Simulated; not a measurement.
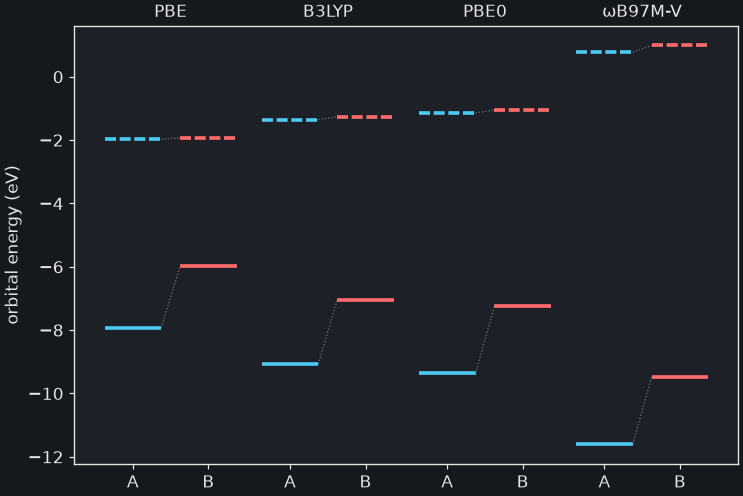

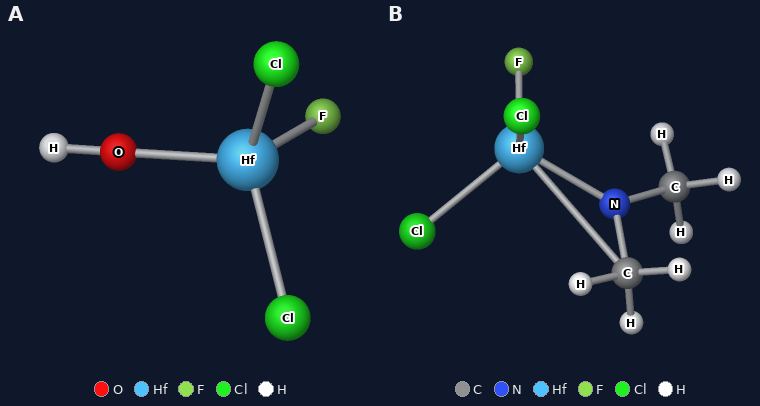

One change: A, HfHOCl₂F (SMILES [OH][Hf]([F])([Cl])[Cl]), becomes B, C₂H₆Cl₂FHfN (SMILES C[N](C)[Hf]([F])([Cl])[Cl]). OH on Hf is replaced by C₂H₆N (bound through N). HOMO (solid) and LUMO (dashed) computed in def2-TZVPP at PBE0-D4/def2-TZVP geometries, both minima by their frequencies, gas phase. Empty levels above zero depend strongly on the basis.

**What does the change do to HOMO and LUMO?**

PBE: the HOMO rises by 1.95 eV, the LUMO rises by 0.04 eV, and the separation goes from 5.96 to 4.05 eV. B3LYP: the HOMO rises by 2.03 eV, the LUMO rises by 0.09 eV, and the separation goes from 7.71 to 5.77 eV. PBE0: the HOMO rises by 2.11 eV, the LUMO rises by 0.09 eV, and the separation goes from 8.22 to 6.20 eV. ωB97M-V: the HOMO rises by 2.12 eV, the LUMO rises by 0.22 eV, and the separation goes from 12.36 to 10.46 eV.

**Do the functionals agree on the effect?**

They agree on the direction for both levels; the HOMO shift lies between 1.95 and 2.12 eV and the LUMO shift between 0.04 and 0.22 eV, while the separations themselves differ by up to 6.4 eV between functionals.

Note: core potentials past krypton; spin-orbit coupling is left out, and with Hf it can shift these values; one conformer of each flexible molecule.
